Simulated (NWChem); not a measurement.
# Energy and gradient calculation of C$_{2}$H$_{7}$As (part 1 of 2)

The run: energy and gradient calculation of C$_{2}$H$_{7}$As. Method and program: B3LYP/6-31G*, RKS (NWChem 7.3.0).

The geometry comes from this level: PBE0-D4/def2-TZVP.

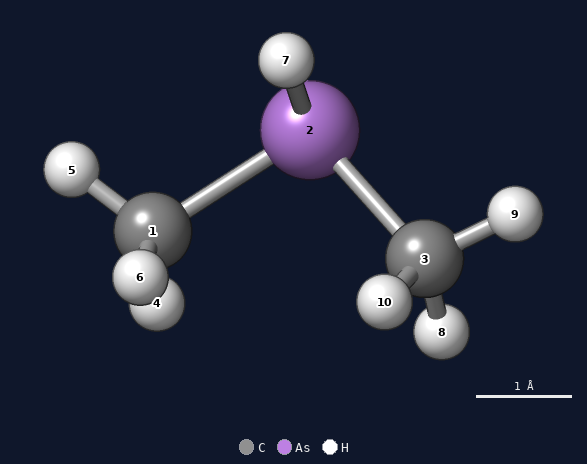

The structure (ball-and-stick view, seen at a tilt; atoms are numbered from 1 in the order of the input).

The input:
```
start calc
title "C2H7As"
memory stack 880 mb heap 220 mb global 1100 mb
geometry units angstrom noautosym nocenter noautoz
  load calc.xyz
end
basis cartesian
  * library 6-31G*
end
dft
  xc b3lyp
  mult 1
  grid xfine
  convergence energy 1e-08
  maxiter 100
  mulliken
  noprint "final vectors analysis"
end
task dft gradient
```

File calc.xyz:
```
10
C2H7As
C     -1.010200     0.754100    -0.784800
As     0.477600    -0.526200    -0.933400
C      0.706300    -0.879300     0.989500
H     -1.916800     0.203200    -0.530500
H     -1.163200     1.241100    -1.748400
H     -0.821000     1.509300    -0.022100
H      1.571400     0.535800    -1.013700
H     -0.119200    -1.507800     1.326700
H      1.638300    -1.422900     1.147100
H      0.720000     0.041600     1.572400
```

Command:
```bash
nwchem calc.nw > calc.out
```

The program's output:
```
Northwest Computational Chemistry Package (NWChem) 7.3.0
             --------------------------------------------------------

           Job information
           ---------------

    nwchem branch   = 7.3.0
    use scalapack   = T
    input           = calc.nw
    prefix          = calc.
    data base       = ./calc.db
    status          = startup
    nproc           =        1

           Memory information
           ------------------

    heap     =     28835836 doubles =      220.0 Mbytes
    stack    =    115343361 doubles =      880.0 Mbytes
    global   =    144179200 doubles =     1100.0 Mbytes (distinct from heap & stack)
    total    =    288358397 doubles =     2200.0 Mbytes
    verify   = yes
    hardfail = no

           Directory information
           ---------------------

  0 permanent = .
  0 scratch   = .

                                NWChem Input Module
                                -------------------

                                      C2H7As
                                      ------

 Scaling coordinates for geometry "geometry" by  1.889725989
 (inverse scale =  0.529177249)

                             Geometry "geometry" -> ""
                             -------------------------

 Output coordinates in angstroms (scale by  1.889725989 to convert to a.u.)

  No.       Tag          Charge          X              Y              Z
 ---- ---------------- ---------- -------------- -------------- --------------
    1 C                    6.0000    -1.01020000     0.75410000    -0.78480000
    2 As                  33.0000     0.47760000    -0.52620000    -0.93340000
    3 C                    6.0000     0.70630000    -0.87930000     0.98950000
    4 H                    1.0000    -1.91680000     0.20320000    -0.53050000
    5 H                    1.0000    -1.16320000     1.24110000    -1.74840000
    6 H                    1.0000    -0.82100000     1.50930000    -0.02210000
    7 H                    1.0000     1.57140000     0.53580000    -1.01370000
    8 H                    1.0000    -0.11920000    -1.50780000     1.32670000
    9 H                    1.0000     1.63830000    -1.42290000     1.14710000
   10 H                    1.0000     0.72000000     0.04160000     1.57240000

      Atomic Mass
      -----------

      C                 12.000000
      As                74.921600
      H                  1.007825

 Effective nuclear repulsion energy (a.u.)     195.1080021154

            Nuclear Dipole moment (a.u.)
            ----------------------------
        X                 Y               Z
 ---------------- ---------------- ----------------
    26.1668467913   -33.0994955530   -54.5044218256

            XYZ format geometry
            -------------------
    10
 geometry
 C                    -1.01020000     0.75410000    -0.78480000
 As                    0.47760000    -0.52620000    -0.93340000
 C                     0.70630000    -0.87930000     0.98950000
 H                    -1.91680000     0.20320000    -0.53050000
 H                    -1.16320000     1.24110000    -1.74840000
 H                    -0.82100000     1.50930000    -0.02210000
 H                     1.57140000     0.53580000    -1.01370000
 H                    -0.11920000    -1.50780000     1.32670000
 H                     1.63830000    -1.42290000     1.14710000
 H                     0.72000000     0.04160000     1.57240000

 ==============================================================================
                                internuclear distances
 ------------------------------------------------------------------------------
       center one      |      center two      | atomic units |  angstroms
 ------------------------------------------------------------------------------
    2 As               |   1 C                |     3.71983  |     1.96845
    3 C                |   2 As               |     3.71970  |     1.96838
    4 H                |   1 C                |     2.06152  |     1.09091
    5 H                |   1 C                |     2.06067  |     1.09046
    6 H                |   1 C                |     2.05957  |     1.08988
    7 H                |   2 As               |     2.88497  |     1.52666
    8 H                |   3 C                |     2.06159  |     1.09095
    9 H                |   3 C                |     2.06055  |     1.09040
   10 H                |   3 C                |     2.05973  |     1.08996
 ------------------------------------------------------------------------------
                         number of included internuclear distances:          9
 ==============================================================================

 ==============================================================================
                                 internuclear angles
 ------------------------------------------------------------------------------
        center 1       |       center 2       |       center 3       |  degrees
 ------------------------------------------------------------------------------
    2 As               |   1 C                |   4 H                |   108.50
    2 As               |   1 C                |   5 H                |   109.26
    2 As               |   1 C                |   6 H                |   111.86
    4 H                |   1 C                |   5 H                |   108.36
    4 H                |   1 C                |   6 H                |   109.33
    5 H                |   1 C                |   6 H                |   109.47
    1 C                |   2 As               |   3 C                |    97.51
    1 C                |   2 As               |   7 H                |    95.34
    3 C                |   2 As               |   7 H                |    95.33
    2 As               |   3 C                |   8 H                |   108.50
    2 As               |   3 C                |   9 H                |   109.26
    2 As               |   3 C                |  10 H                |   111.86
    8 H                |   3 C                |   9 H                |   108.35
    8 H                |   3 C                |  10 H                |   109.33
    9 H                |   3 C                |  10 H                |   109.46
 ------------------------------------------------------------------------------
                            number of included internuclear angles:         15
 ==============================================================================

 Summary of "ao basis" -> "" (cartesian)
 ------------------------------------------------------------------------------
       Tag                 Description            Shells   Functions and Types
 ---------------- ------------------------------  ------  ---------------------
 *                           6-31G*                   on all atoms

                                 NWChem DFT Module
                                 -----------------

                                      C2H7As

                      Basis "ao basis" -> "ao basis" (cartesian)
                      -----
  [basis functions not shown]

 Summary of "ao basis" -> "ao basis" (cartesian)
 ------------------------------------------------------------------------------
       Tag                 Description            Shells   Functions and Types
 ---------------- ------------------------------  ------  ---------------------
 C                           6-31G*                  6       15   3s2p1d
 As                          6-31G*                 12       35   5s4p3d
 H                           6-31G*                  2        2   2s

 Summary of "ao basis" -> "ao basis" (cartesian)
 ------------------------------------------------------------------------------
       Tag                 Description            Shells   Functions and Types
 ---------------- ------------------------------  ------  ---------------------
 C                           6-31G*                  6       15   3s2p1d
 As                          6-31G*                 12       35   5s4p3d
 H                           6-31G*                  2        2   2s

  Caching 1-el integrals
  itol2e modified to match energy
  convergence criterion.
  tol_rho modified to match energy
  convergence criterion.

            General Information
            -------------------
          SCF calculation type: DFT
          Wavefunction type:  closed shell.
          No. of atoms     :    10
          No. of electrons :    52
           Alpha electrons :    26
            Beta electrons :    26
          Charge           :     0
          Spin multiplicity:     1
          Use of symmetry is: off; symmetry adaption is: off
          Maximum number of iterations: 100
          AO basis - number of functions:    79
                     number of shells:    38
          Convergence on energy requested:  1.00D-08
          Convergence on density requested:  1.00D-05
          Convergence on gradient requested:  5.00D-04

              XC Information
              --------------
                         B3LYP Method XC Potential
                     Hartree-Fock (Exact) Exchange  0.200
                        Slater Exchange Functional  0.800 local
                    Becke 1988 Exchange Functional  0.720 non-local
              Lee-Yang-Parr Correlation Functional  0.810
                  VWN I RPA Correlation Functional  0.190 local
```

Time and hardware: the NWChem run behind this (10 atoms in its input) took 50 s of wall time on one thread of Intel Xeon Platinum 8488C (Sapphire Rapids). The host was shared, so the time is rough.
